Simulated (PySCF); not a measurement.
**C5H9FSi: density, localisation and related maps**

```xyz
16

F    -2.5335   -1.4783   -1.1068
C    -2.4419   -0.9106    0.1537
C    -1.3152    0.0266    0.2341
C    -0.1195    0.3590    0.6351
C     1.1349    0.1118    1.3277
Si    2.5274   -0.2842    0.0664
C    -0.8293    1.3781   -0.2147
H    -2.3195   -1.7425    0.8574
H    -3.3981   -0.4001    0.3248
H     1.0209   -0.7182    2.0272
H     1.4188    0.9994    1.8964
H     2.2087   -1.5423   -0.6048
H     2.6208    0.8126   -0.8952
H     3.7767   -0.4009    0.8214
H    -0.5282    1.5235   -1.2468
H    -1.2306    2.2751    0.2478
```

Geometry: GFN2-xTB.

The calculation used PBE0/pcSseg-1, SCF density, gas phase, non-relativistic in PySCF.

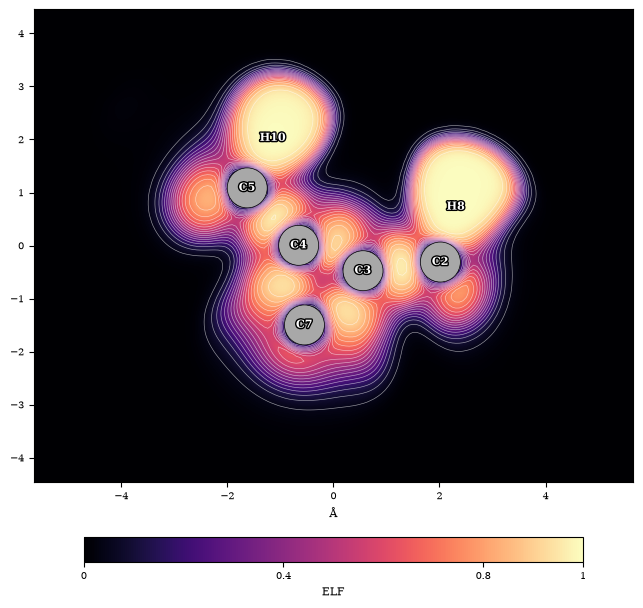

Figure 1. ELF on the plane of atoms C3, C7 and C4. Grey discs cover the atomic cores.

> What do the fields say about this system?

- Atoms in the plane: C and H.
- C–C (1.30 Å): the ELF peaks at about 0.85 between the atoms (a multiple bond).
- C–H (1.10 Å): the ELF climbs to about 1 towards the hydrogen, as it does in any bond to H (an ordinary covalent bond to hydrogen).
- C–C (1.45 Å): the ELF peaks at about 0.95 between the atoms, as expected for localised, covalent bonding.
- C–C (1.50 Å): the ELF peaks at about 0.80 between the atoms (localised, covalent bonding).

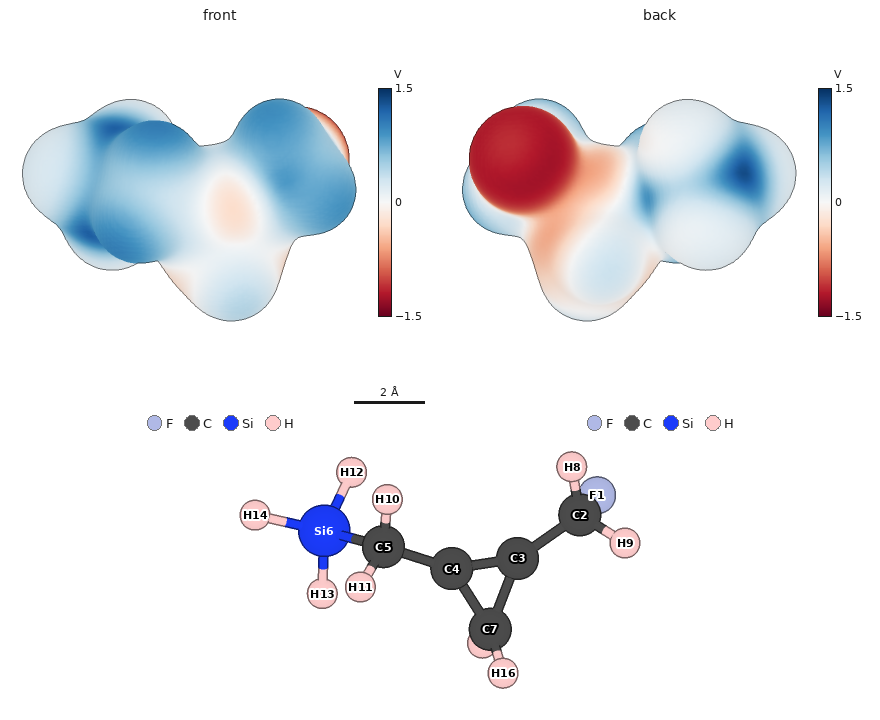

Figure 2. The electrostatic potential painted on the density surface at 0.002 e/bohr³, seen from the front and from behind; red is negative and blue positive. The bare structure is drawn below in the same view.

> Where is the surface potential most negative and most positive?

The most negative region (about −1.2 V) lies over F1, the most positive (about +1.2 V) over Si6.

Timing: the PBE0/pcSseg-1 NMR shielding run behind this (16 atoms in its input) needed 57 s of wall time on one thread of Arm Neoverse N1, with a peak memory of 0.77 GiB. The host was shared with other jobs, which can slow a run.
